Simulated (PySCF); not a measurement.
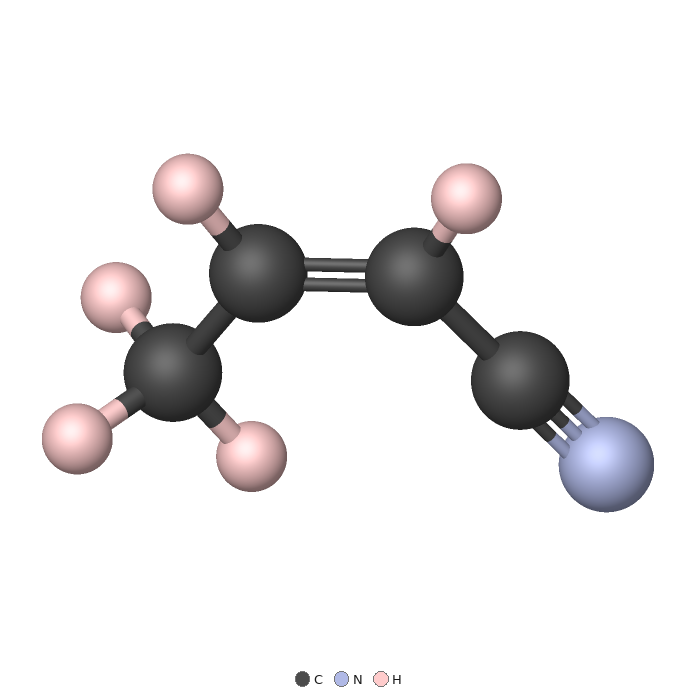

Source: calculation with PySCF.

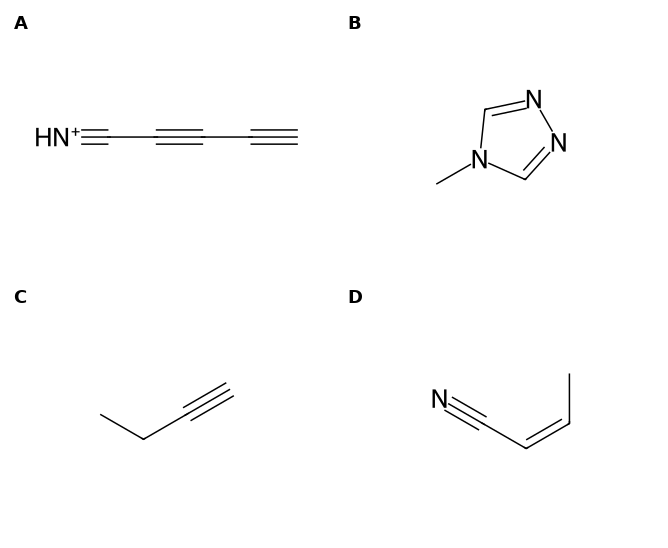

Question: Which structural formula matches the 3D model?

Answer: D, `C/C=C\C#N`.

Timing: 4 timed runs behind this (inputs of 8 to 11 atoms) took 13 to 30 s of wall time each, on one thread of Arm Neoverse V1 or Arm Neoverse V2. The hosts were shared, so the times are rough.
